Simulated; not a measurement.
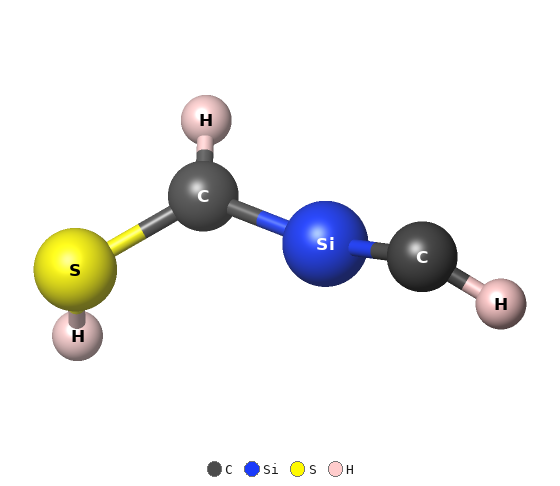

The species has charge −1 and is a spin singlet. The geometry was computed by an optimisation with PBE0-D4/def2-TZVPD. No frequency run is at hand to confirm it as a minimum. Properties computed with RKS PBE0-D4/def2-TZVPPD.

What does the calculation give?

The species is C2H3SSi(-).
- HOMO energy (Kohn–Sham orbital): −0.80 eV
- dispersion correction: −16.3 kJ/mol

Cost: the PBE0-D4/def2-TZVPPD run behind this (7 atoms in its input) needed 4.4 s (wall time) on 2 threads of Arm Neoverse V2. The host was shared, and the program was a development build.
